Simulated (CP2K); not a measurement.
# Core excitations of hydroxyacetaldehyde at the O K edge

Hydroxyacetaldehyde (C₂H₄O₂) as a free molecule: its O 1s excitations, computed by linear-response time-dependent DFT in CP2K (PBE with 45 % exact exchange, aug-cc-pVDZ basis) at a relaxed geometry; the core level is corrected by the GW2X method. Each line is drawn as a Gaussian of 0.4 eV full width. Dashed lines mark the ionisation thresholds.

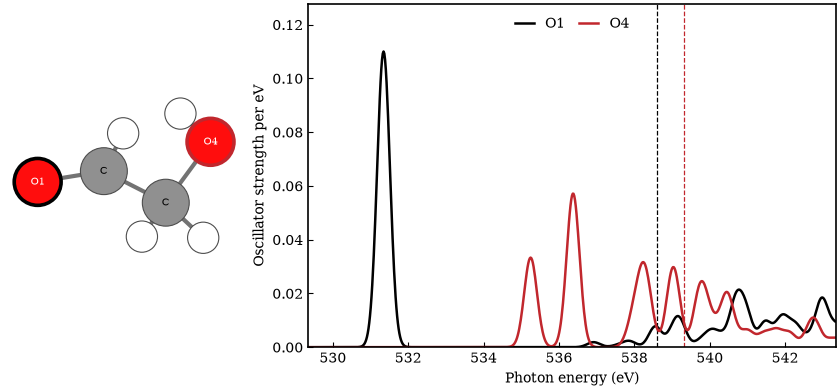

**Which O atom has its first maximum at the lowest photon energy?** O1 (bonded to C), at 531.3 eV.

**How far apart are the first maxima of O1 and O4?** 3.9 eV.

The level of O4 is the deepest: its ionisation energy, 539.3 eV, exceeds that of O1 by 0.7 eV. Measured lines are widened by vibrations, which aren't included, and lines and thresholds may lie up to about 3 eV away. Above the threshold the continuum is cut into single lines by the finite basis, so their positions mean little.

Measured cost: 13 s on 2 threads of Arm Neoverse V2, shared host (CP2K, core-level spectrum, PBEh(45%), all-electron, C2H4O2, 8 atoms, basis aug-cc-pVDZ).
